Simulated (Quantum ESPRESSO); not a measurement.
# Evanescent states of BaF2, fluorite type, lattice constant set to 6.185 Å, part 2 of 3

Wanted: the complex band structure of BaF2, fluorite type, lattice constant set to 6.185 Å, as for a tunnel barrier.

Quantum ESPRESSO 7.5; plane-wave DFT, LDA, PseudoDojo norm-conserving pseudopotentials.

So far. Step 2 (Ground state): The run needed 9 iterations to bring the estimated error under 1e-09 Ry.

**3. Complex band structure**

Level of this step: complex band structure by pwcond; plane-wave DFT, LDA, PseudoDojo norm-conserving pseudopotentials (Quantum ESPRESSO).

ikind = 0 solves one period of the crystal for all kz, real and complex, at each energy and k across. ewind and epsproj trim the two-dimensional plane-wave basis; nz1 sets the subslabs.

cbs.in reads:

```
&inputcond
  outdir = './out'
  prefixl = 'scf'
  band_file = 'cbs'
  ikind = 0
  ewind = 4.0
  epsproj = 1e-05
  nz1 = 7
  energy0 = 9.9
  denergy = -0.3
/
4
  0.00000000 0.00000000 1.00000000
  0.50000000 0.00000000 1.00000000
  0.50000000 0.50000000 1.00000000
  0.25000000 0.00000000 1.00000000
41
```

Run with:

```bash
$ OMP_NUM_THREADS=1 mpirun -n 2 pwcond.x -in cbs.in > cbs.out
```

The log of the run:

```text
[banner, memory and clock lines left out]
Program PWCOND v.7.5 starts

          URL

     ./out/scf.save/

     IMPORTANT: XC functional enforced from input :
     Exchange-correlation= PW
                           (   1   4   0   0   0   0   0)
     Any further DFT definition will be discarded
     Please, verify this is what you really want

     Reading collected, re-writing distributed wavefunctions

===== INPUT FILE containing the left lead =====

     GEOMETRY:

     lattice parameter (alat)  =       8.2646  a.u.
     the volume                =     798.3360 (a.u.)^3
     the cross section         =      68.3042 (a.u.)^2
     l of the unit cell        =       1.4142 (alat)
     number of atoms/cell      =            6
     number of atomic types    =            2

     crystal axes: (cart. coord. in units of alat)
               a(1) = (  1.0000  0.0000  0.0000 )
               a(2) = (  0.0000  1.0000  0.0000 )
               a(3) = (  0.0000  0.0000  1.4142 )

   Cartesian axes

     site n.     atom                  positions (alat units)
          1        Ba     tau(  1)=(  0.0000  0.0000  1.4142  )
          2        F      tau(  2)=(  0.5000  0.0000  0.3536  )
          3        F      tau(  3)=(  0.0000  0.5000  0.3536  )
          4        Ba     tau(  4)=(  0.5000  0.5000  0.7071  )
          5        F      tau(  5)=(  0.5000  0.0000  1.0607  )
          6        F      tau(  6)=(  0.0000  0.5000  1.0607  )

     nr1s                      =           45
     nr2s                      =           45
     nr3s                      =           64
     nr1sx                     =           45
     nr2sx                     =           45
     nr3sx                     =           64
     nr1                       =           45
     nr2                       =           45
     nr3                       =           64
     nr1x                      =           45
     nr2x                      =           45
     nr3x                      =           64

 _______________________________
  Radii of nonlocal spheres:

     type       ibeta     ang. mom.          radius (alat units)
       Ba         1         0                    0.2553
       Ba         2         0                    0.2589
       Ba         3         1                    0.2299
       Ba         4         1                    0.2335
       Ba         5         2                    0.2614
       Ba         6         2                    0.2650
       F          1         0                    0.1561
       F          2         0                    0.1573
       F          3         1                    0.1742
       F          4         1                    0.1767
       F          5         2                    0.1948
----- General information -----

----- Complex band structure calculation -----

     nrx                       =           45
     nry                       =           45
     nz1                       =            7

     energy0               =         9.9E+00
     denergy               =        -3.0E-01
     nenergy               =         41
     ecut2d                =         7.2E+01
     ewind                 =         4.0E+00
     epsproj               =         1.0E-05

     number of k_|| points=    4
                       cryst. coord.
        k(    1) = (   0.0000000   0.0000000), wk =   0.2500000
        k(    2) = (   0.5000000   0.0000000), wk =   0.2500000
        k(    3) = (   0.5000000   0.5000000), wk =   0.2500000
        k(    4) = (   0.2500000   0.0000000), wk =   0.2500000
----- Information about left lead -----

     nocros                   =           18
     noins                    =           70
     norb                     =          106
     norbf                    =          106
     nrz                      =           64

      iorb      type   ibeta   ang. mom.   m       position (alat)
        1        1       1        0        1   taunew(   1)=(  0.0000  0.0000  0.0000)
        2        1       2        0        1   taunew(   2)=(  0.0000  0.0000  0.0000)
        3        1       3        1        1   taunew(   3)=(  0.0000  0.0000  0.0000)
        4        1       3        1        2   taunew(   4)=(  0.0000  0.0000  0.0000)
        5        1       3        1        3   taunew(   5)=(  0.0000  0.0000  0.0000)
        6        1       4        1        1   taunew(   6)=(  0.0000  0.0000  0.0000)
        7        1       4        1        2   taunew(   7)=(  0.0000  0.0000  0.0000)
        8        1       4        1        3   taunew(   8)=(  0.0000  0.0000  0.0000)
        9        1       5        2        1   taunew(   9)=(  0.0000  0.0000  0.0000)
       10        1       5        2        2   taunew(  10)=(  0.0000  0.0000  0.0000)
       11        1       5        2        3   taunew(  11)=(  0.0000  0.0000  0.0000)
       12        1       5        2        4   taunew(  12)=(  0.0000  0.0000  0.0000)
       13        1       5        2        5   taunew(  13)=(  0.0000  0.0000  0.0000)
       14        1       6        2        1   taunew(  14)=(  0.0000  0.0000  0.0000)
       15        1       6        2        2   taunew(  15)=(  0.0000  0.0000  0.0000)
       16        1       6        2        3   taunew(  16)=(  0.0000  0.0000  0.0000)
       17        1       6        2        4   taunew(  17)=(  0.0000  0.0000  0.0000)
       18        1       6        2        5   taunew(  18)=(  0.0000  0.0000  0.0000)
       19        2       1        0        1   taunew(  19)=(  0.5000  0.0000  0.3536)
       20        2       2        0        1   taunew(  20)=(  0.5000  0.0000  0.3536)
       21        2       3        1        1   taunew(  21)=(  0.5000  0.0000  0.3536)
       22        2       3        1        2   taunew(  22)=(  0.5000  0.0000  0.3536)
       23        2       3        1        3   taunew(  23)=(  0.5000  0.0000  0.3536)
       24        2       4        1        1   taunew(  24)=(  0.5000  0.0000  0.3536)
       25        2       4        1        2   taunew(  25)=(  0.5000  0.0000  0.3536)
       26        2       4        1        3   taunew(  26)=(  0.5000  0.0000  0.3536)
       27        2       5        2        1   taunew(  27)=(  0.5000  0.0000  0.3536)
       28        2       5        2        2   taunew(  28)=(  0.5000  0.0000  0.3536)
       29        2       5        2        3   taunew(  29)=(  0.5000  0.0000  0.3536)
       30        2       5        2        4   taunew(  30)=(  0.5000  0.0000  0.3536)
       31        2       5        2        5   taunew(  31)=(  0.5000  0.0000  0.3536)
       32        2       1        0        1   taunew(  32)=(  0.0000  0.5000  0.3536)
       33        2       2        0        1   taunew(  33)=(  0.0000  0.5000  0.3536)
       34        2       3        1        1   taunew(  34)=(  0.0000  0.5000  0.3536)
       35        2       3        1        2   taunew(  35)=(  0.0000  0.5000  0.3536)
       36        2       3        1        3   taunew(  36)=(  0.0000  0.5000  0.3536)
       37        2       4        1        1   taunew(  37)=(  0.0000  0.5000  0.3536)
       38        2       4        1        2   taunew(  38)=(  0.0000  0.5000  0.3536)
       39        2       4        1        3   taunew(  39)=(  0.0000  0.5000  0.3536)
       40        2       5        2        1   taunew(  40)=(  0.0000  0.5000  0.3536)
       41        2       5        2        2   taunew(  41)=(  0.0000  0.5000  0.3536)
       42        2       5        2        3   taunew(  42)=(  0.0000  0.5000  0.3536)
       43        2       5        2        4   taunew(  43)=(  0.0000  0.5000  0.3536)
       44        2       5        2        5   taunew(  44)=(  0.0000  0.5000  0.3536)
       45        1       1        0        1   taunew(  45)=(  0.5000  0.5000  0.7071)
       46        1       2        0        1   taunew(  46)=(  0.5000  0.5000  0.7071)
       47        1       3        1        1   taunew(  47)=(  0.5000  0.5000  0.7071)
       48        1       3        1        2   taunew(  48)=(  0.5000  0.5000  0.7071)
       49        1       3        1        3   taunew(  49)=(  0.5000  0.5000  0.7071)
       50        1       4        1        1   taunew(  50)=(  0.5000  0.5000  0.7071)
       51        1       4        1        2   taunew(  51)=(  0.5000  0.5000  0.7071)
       52        1       4        1        3   taunew(  52)=(  0.5000  0.5000  0.7071)
       53        1       5        2        1   taunew(  53)=(  0.5000  0.5000  0.7071)
       54        1       5        2        2   taunew(  54)=(  0.5000  0.5000  0.7071)
       55        1       5        2        3   taunew(  55)=(  0.5000  0.5000  0.7071)
       56        1       5        2        4   taunew(  56)=(  0.5000  0.5000  0.7071)
       57        1       5        2        5   taunew(  57)=(  0.5000  0.5000  0.7071)
       58        1       6        2        1   taunew(  58)=(  0.5000  0.5000  0.7071)
       59        1       6        2        2   taunew(  59)=(  0.5000  0.5000  0.7071)
       60        1       6        2        3   taunew(  60)=(  0.5000  0.5000  0.7071)
       61        1       6        2        4   taunew(  61)=(  0.5000  0.5000  0.7071)
       62        1       6        2        5   taunew(  62)=(  0.5000  0.5000  0.7071)
       63        2       1        0        1   taunew(  63)=(  0.5000  0.0000  1.0607)
       64        2       2        0        1   taunew(  64)=(  0.5000  0.0000  1.0607)
       65        2       3        1        1   taunew(  65)=(  0.5000  0.0000  1.0607)
       66        2       3        1        2   taunew(  66)=(  0.5000  0.0000  1.0607)
       67        2       3        1        3   taunew(  67)=(  0.5000  0.0000  1.0607)
       68        2       4        1        1   taunew(  68)=(  0.5000  0.0000  1.0607)
       69        2       4        1        2   taunew(  69)=(  0.5000  0.0000  1.0607)
       70        2       4        1        3   taunew(  70)=(  0.5000  0.0000  1.0607)
       71        2       5        2        1   taunew(  71)=(  0.5000  0.0000  1.0607)
       72        2       5        2        2   taunew(  72)=(  0.5000  0.0000  1.0607)
       73        2       5        2        3   taunew(  73)=(  0.5000  0.0000  1.0607)
       74        2       5        2        4   taunew(  74)=(  0.5000  0.0000  1.0607)
       75        2       5        2        5   taunew(  75)=(  0.5000  0.0000  1.0607)
       76        2       1        0        1   taunew(  76)=(  0.0000  0.5000  1.0607)
       77        2       2        0        1   taunew(  77)=(  0.0000  0.5000  1.0607)
       78        2       3        1        1   taunew(  78)=(  0.0000  0.5000  1.0607)
       79        2       3        1        2   taunew(  79)=(  0.0000  0.5000  1.0607)
       80        2       3        1        3   taunew(  80)=(  0.0000  0.5000  1.0607)
       81        2       4        1        1   taunew(  81)=(  0.0000  0.5000  1.0607)
       82        2       4        1        2   taunew(  82)=(  0.0000  0.5000  1.0607)
       83        2       4        1        3   taunew(  83)=(  0.0000  0.5000  1.0607)
       84        2       5        2        1   taunew(  84)=(  0.0000  0.5000  1.0607)
       85        2       5        2        2   taunew(  85)=(  0.0000  0.5000  1.0607)
       86        2       5        2        3   taunew(  86)=(  0.0000  0.5000  1.0607)
       87        2       5        2        4   taunew(  87)=(  0.0000  0.5000  1.0607)
       88        2       5        2        5   taunew(  88)=(  0.0000  0.5000  1.0607)
       89        1       1        0        1   taunew(  89)=(  0.0000  0.0000  1.4142)
       90        1       2        0        1   taunew(  90)=(  0.0000  0.0000  1.4142)
       91        1       3        1        1   taunew(  91)=(  0.0000  0.0000  1.4142)
       92        1       3        1        2   taunew(  92)=(  0.0000  0.0000  1.4142)
       93        1       3        1        3   taunew(  93)=(  0.0000  0.0000  1.4142)
       94        1       4        1        1   taunew(  94)=(  0.0000  0.0000  1.4142)
       95        1       4        1        2   taunew(  95)=(  0.0000  0.0000  1.4142)
       96        1       4        1        3   taunew(  96)=(  0.0000  0.0000  1.4142)
       97        1       5        2        1   taunew(  97)=(  0.0000  0.0000  1.4142)
       98        1       5        2        2   taunew(  98)=(  0.0000  0.0000  1.4142)
       99        1       5        2        3   taunew(  99)=(  0.0000  0.0000  1.4142)
      100        1       5        2        4   taunew( 100)=(  0.0000  0.0000  1.4142)
      101        1       5        2        5   taunew( 101)=(  0.0000  0.0000  1.4142)
      102        1       6        2        1   taunew( 102)=(  0.0000  0.0000  1.4142)
      103        1       6        2        2   taunew( 103)=(  0.0000  0.0000  1.4142)
      104        1       6        2        3   taunew( 104)=(  0.0000  0.0000  1.4142)
      105        1       6        2        4   taunew( 105)=(  0.0000  0.0000  1.4142)
      106        1       6        2        5   taunew( 106)=(  0.0000  0.0000  1.4142)
 ngper, shell number =          385          53
 ngper, n2d =          385         385
---  E-Ef =    9.9000000  k =    0.0000000   0.0000000
---  ie =          1  ik =          1
 Nchannels of the left tip =            3
 Right moving states:
   k1(2pi/a)   k2(2pi/a)   E-Ef (eV)
  -0.3664848  -0.0000000   9.9000000
   0.4113307   0.0000000   9.9000000
  -0.4674405  -0.0000000   9.9000000
 Left moving states:
   k1(2pi/a)   k2(2pi/a)   E-Ef (eV)
   0.3664848  -0.0000000   9.9000000
  -0.4113307   0.0000000   9.9000000
   0.4674405  -0.0000000   9.9000000

---  E-Ef =    9.6000000  k =    0.0000000   0.0000000
---  ie =          2  ik =          1
 Nchannels of the left tip =            3
 Right moving states:
   k1(2pi/a)   k2(2pi/a)   E-Ef (eV)
   0.3264665   0.0000000   9.6000000
   0.3989923   0.0000000   9.6000000
  -0.4070563  -0.0000000   9.6000000
 Left moving states:
   k1(2pi/a)   k2(2pi/a)   E-Ef (eV)
  -0.3264665   0.0000000   9.6000000
  -0.3989923   0.0000000   9.6000000
   0.4070563  -0.0000000   9.6000000
[... further energies and points left out ...]
---  E-Ef =   -1.8000000  k =    0.2500000   0.0000000
---  ie =         40  ik =          4
 Nchannels of the left tip =            0
 Right moving states:
   k1(2pi/a)   k2(2pi/a)   E-Ef (eV)
 Left moving states:
   k1(2pi/a)   k2(2pi/a)   E-Ef (eV)

---  E-Ef =   -2.1000000  k =    0.2500000   0.0000000
---  ie =         41  ik =          4
 Nchannels of the left tip =            0
 Right moving states:
   k1(2pi/a)   k2(2pi/a)   E-Ef (eV)
 Left moving states:
   k1(2pi/a)   k2(2pi/a)   E-Ef (eV)

Note: The following floating-point exceptions are signalling: IEEE_UNDERFLOW_FLAG IEEE_DENORMAL
Note: The following floating-point exceptions are signalling: IEEE_UNDERFLOW_FLAG IEEE_DENORMAL
```

Elapsed: 53 min, on 2 MPI ranks of Intel Xeon Platinum 8488C (Sapphire Rapids), shared host; peak memory 0.5 GiB.

This step gave:

- peak of the smallest κ at the zone centre: 0.505 Å⁻¹
- energy of the peak at the zone centre: 2.7 eV
- peak of the smallest κ at (1/2, 0): 0.842 Å⁻¹
- peak of the smallest κ at (1/2, 1/2): 0.917 Å⁻¹
- peak of the smallest κ at (1/4, 0): 0.619 Å⁻¹

K across = (0, 0) in the cell's reciprocal vectors; values within 0.0025 1/Å of each other count once, columns are sorted by size at each energy, a dash where no further value was kept. Im kz of the slowest decaying states against energy, zero at the highest filled level of the SCF mesh:

| energy (eV) | decay 1 (Å⁻¹) | decay 2 (Å⁻¹) | decay 3 (Å⁻¹) |
| --- | --- | --- | --- |
| -2.10 | 0.397 | 0.421 | 0.489 |
| -0.90 | 0.786 | 1.05 | 1.07 |
| 0.00 | 0.14 | 0.19 | 0.228 |
| 0.90 | 0.399 | 0.439 | 0.71 |
| 2.10 | 0.494 | 0.555 | 0.89 |
| 3.00 | 0.504 | 0.592 | 0.853 |
| 3.90 | 0.477 | 0.603 | 0.774 |
| 5.10 | 0.381 | 0.587 | 0.638 |
| 6.00 | 0.234 | 0.491 | 0.553 |
| 6.90 | 0.208 | 0.494 | 0.757 |
| 8.10 | 0.138 | 0.353 | 0.613 |
| 9.00 | 0.256 | 0.622 | 1.15 |

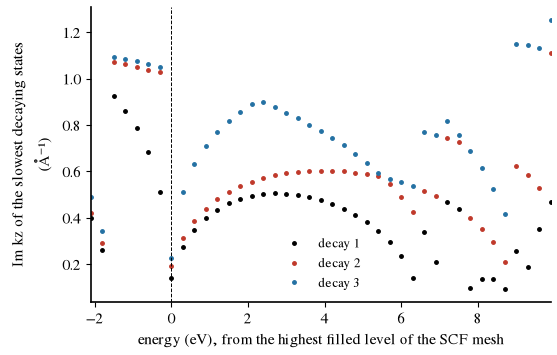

Im kz of the slowest decaying states against energy.

K across = (0, 0) in the cell's reciprocal vectors. Table of Re kz of states that move upwards by energy, zero at the highest filled level of the SCF mesh:

```csv
energy (eV),channel 1 (Å⁻¹),channel 2 (Å⁻¹),channel 3 (Å⁻¹),channel 4 (Å⁻¹)
-2.10,-,-,-,-
-0.90,-0.504,-0.499,-0.369,-0.369
0.00,-,-,-,-
0.90,-,-,-,-
2.10,-,-,-,-
3.00,-,-,-,-
3.90,-,-,-,-
5.10,-,-,-,-
6.00,-,-,-,-
6.90,0.243,-,-,-
8.10,-,-,-,-
9.00,-0.236,0.0399,0.492,-
```

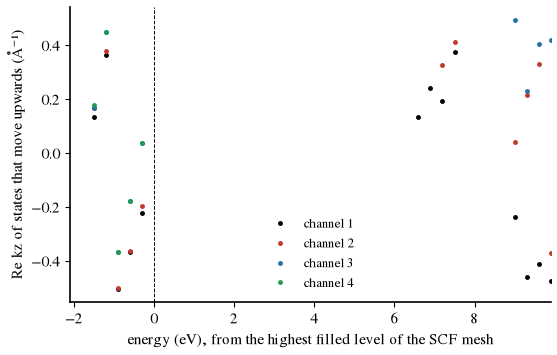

Re kz of states that move upwards, plotted against energy.

K across = (1/2, 0) in the cell's reciprocal vectors; values within 0.0025 1/Å of each other count once, columns are sorted by size at each energy, a dash where no further value was kept. Im kz of the slowest decaying states against energy, zero at the highest filled level of the SCF mesh:

| energy (eV) | decay 1 (Å⁻¹) | decay 2 (Å⁻¹) | decay 3 (Å⁻¹) |
| --- | --- | --- | --- |
| -2.10 | 0.629 | 0.687 | 0.703 |
| -1.50 | 0.442 | 0.474 | 0.554 |
| -0.60 | 0.161 | 0.176 | 0.262 |
| 0.00 | 0.332 | 0.48 | 1.18 |
| 0.60 | 0.539 | 0.593 | 0.71 |
| 1.50 | 0.732 | 0.76 | 0.889 |
| 2.10 | 0.797 | 0.828 | 0.962 |
| 2.70 | 0.834 | 0.88 | 1.01 |
| 3.60 | 0.834 | 0.939 | 0.99 |
| 4.20 | 0.796 | 0.972 | 0.986 |
| 5.10 | 0.707 | 0.97 | 0.991 |
| 5.70 | 0.633 | 0.912 | 0.993 |
| 6.30 | 0.546 | 0.841 | 0.991 |
| 7.20 | 0.375 | 0.708 | 0.977 |
| 7.80 | 0.179 | 0.596 | 0.961 |
| 8.40 | 0.446 | 0.912 | 0.939 |
| 9.30 | 0.028 | 0.844 | 0.892 |
| 9.90 | 0.166 | 0.851 | 0.924 |

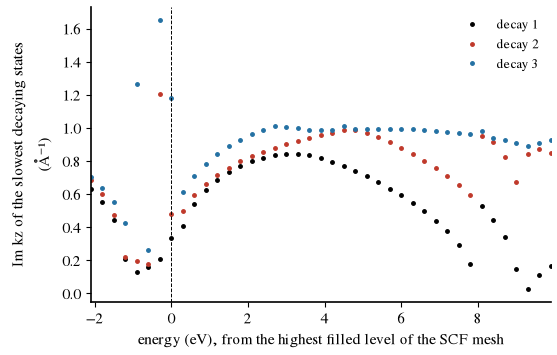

Im kz of the slowest decaying states, plotted against energy.

K across = (1/2, 1/2) in the cell's reciprocal vectors; values within 0.0025 1/Å of each other count once, columns are sorted by size at each energy, a dash where no further value was kept. The Im kz of the slowest decaying states by energy, zero at the highest filled level of the SCF mesh:

| energy (eV) | decay 1 (Å⁻¹) | decay 2 (Å⁻¹) | decay 3 (Å⁻¹) |
| --- | --- | --- | --- |
| -2.10 | 0.417 | 1.07 | 1.28 |
| -0.90 | 0.182 | 0.87 | 0.876 |
| 0.00 | 0.352 | 0.358 | 0.495 |
| 0.90 | 0.622 | 0.625 | 0.923 |
| 2.10 | 0.804 | 0.807 | 0.976 |
| 3.00 | 0.89 | 0.992 | 1.18 |
| 3.90 | 0.913 | 0.997 | 1.09 |
| 5.10 | 0.769 | 0.992 | 1.08 |
| 6.00 | 0.587 | 0.945 | 0.982 |
| 6.90 | 0.257 | 0.78 | 0.966 |
| 8.10 | 0.29 | 0.508 | 0.937 |
| 9.00 | 0.256 | 0.909 | 0.976 |

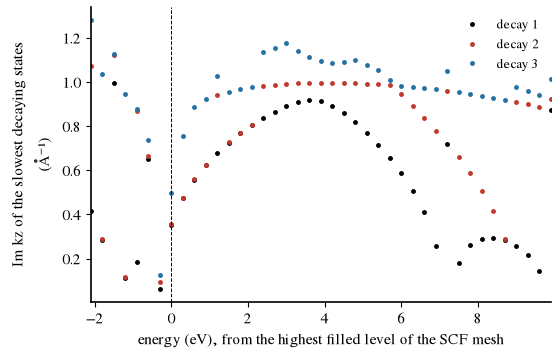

Im kz of the slowest decaying states against energy.

K across = (1/4, 0) in the cell's reciprocal vectors; values within 0.0025 1/Å of each other count once, columns are sorted by size at each energy, a dash where no further value was kept. Im kz of the slowest decaying states against energy, zero at the highest filled level of the SCF mesh:

```
energy (eV)  decay 1 (Å⁻¹)  decay 2 (Å⁻¹)  decay 3 (Å⁻¹)
      -2.10          0.519          0.546          0.719
      -1.20          0.086          0.629          0.687
      -0.30          0.166          0.169           0.32
       0.00          0.125          0.299          0.309
       0.60          0.404          0.521          0.609
       1.50           0.54           0.63          0.787
       2.40            0.6          0.672          0.867
       3.30          0.619          0.684          0.919
       4.50          0.591           0.66          0.859
       5.40          0.523          0.598           0.78
       6.30          0.404          0.469          0.693
       7.20          0.148          0.187          0.612
       8.10          0.057          0.504          0.644
       9.00          0.049          0.124          0.301
       9.90          0.105          0.462          0.835
```

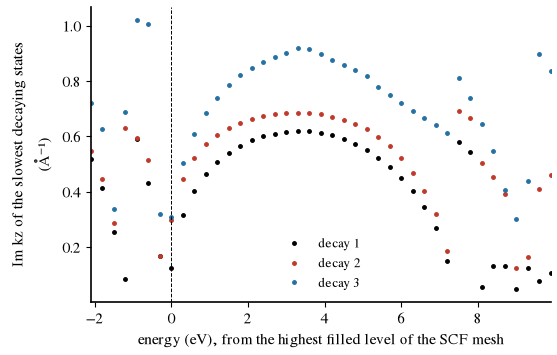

Im kz of the slowest decaying states, plotted against energy.

The program's own clock; routines nest. Time by routine:

```
     routine  wall time (s)  calls
      PWCOND           3153      1
scatter_forw           1709    164
      compbs           1410    164
    compbs_2           1370    164
       local          33.45      4
        init           0.65      1
       poten           0.24      1
```

(Continued in part 3 of 3.)

[Logs are printed without paths, hosts, clocks, repeated set-up lines and the standing remarks that a program may print on its own settings, such as how far it seeks lower states.]

[Hosts, paths, dates, database ids (printed as entryN), source tags and the programs' standing remarks are cut or masked in the printed files.]

[Maps of the electrostatic potential energy from the unnamed code leave out the sawtooth potential of an applied field or a dipole correction, so their vacuum need not be flat; planar profiles and work functions include it.]
